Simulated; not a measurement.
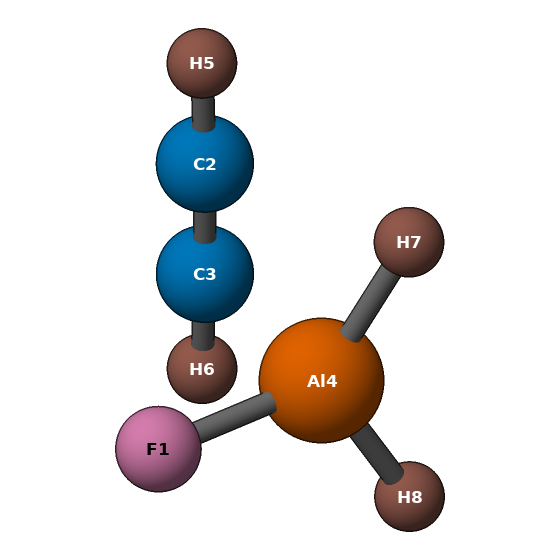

The questions are on Mulliken charges. The computed structure is the end point of a PBE0-D4/def2-TZVP optimisation. No frequency run is at hand to confirm it as a minimum. Properties computed with RKS PBE0-D4/def2-TZVP.

Which atom carries the highest charge (most positive or least negative)?

Al4 (0.45 e).

And the lowest?

F1 (−0.37 e).

Give the Mulliken charges atom by atom.

| atom | value (e) |
| --- | --- |
| F1 | −0.37 |
| C2 | −0.13 |
| C3 | −0.13 |
| Al4 | 0.45 |
| H5 | 0.23 |
| H6 | 0.23 |
| H7 | −0.14 |
| H8 | −0.14 |

Mulliken values depend strongly on the basis set and can even reverse the polarity of a bond.

Cost: the PBE0-D4/def2-TZVP run behind this (8 atoms in its input) took 27 s of wall time on 2 threads of Arm Neoverse V1. The host was shared, so the time is rough. The program was a development build.
